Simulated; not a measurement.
```sh
dft run in.yaml --threads 2 --pin off --events-out ev --progress --plain --max-ram 32768MiB --backend cuda --devices 0, --max-vram 18GiB
```

```yaml
crystal:
  periodic: [false, false, false]
  atoms:
    - {symbol: Si, position_ang: [-0.120930, -0.027132, -0.030157]}
    - {symbol: S, position_ang: [1.957819, -0.299860, 0.285379]}
    - {symbol: H, position_ang: [-0.937973, -0.679738, 1.024120]}
    - {symbol: H, position_ang: [-0.554266, -0.517292, -1.363168]}
    - {symbol: H, position_ang: [-0.294850, 1.450323, 0.042425]}
basis:
  gaussian: {orbitals: "def2-QZVPP.json"}
magnetization: {spin_polarized: true, initial_magnetization: 1}
correlation: {method: ccsd_t}
scf: {omitted_lower_state_checks: [cluster_reference]}
```

What structure does this define?

It has 5 atoms: 3 hydrogen, 1 sulfur and 1 silicon (H3SSi). Its SMILES string is `[SiH3][S]`. Among its groups: Si–H bond. It is an open-shell species. Coordination: 1 Si tetrahedral.

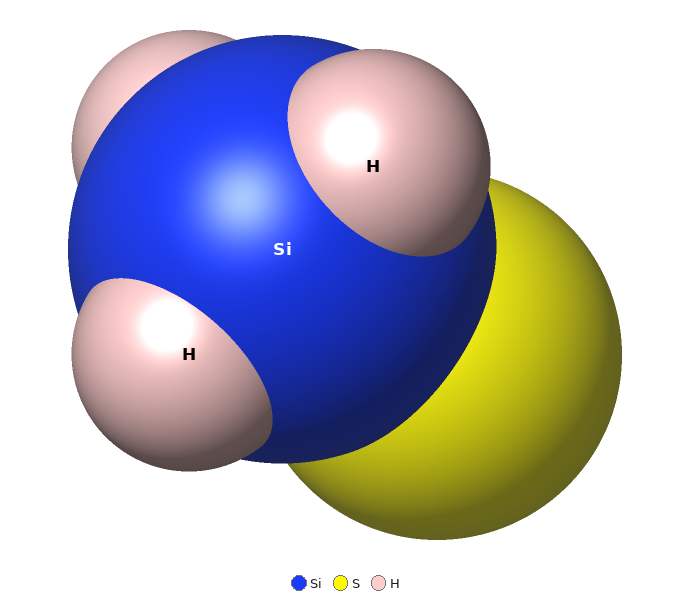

Time and hardware: the CCSD(T)/def2-QZVPP single point behind this (5 atoms in its input) took 28 s on one NVIDIA H100 GPU, with 2 threads of AMD EPYC 7R13. The host and GPU were shared with other jobs. The program was a development build.
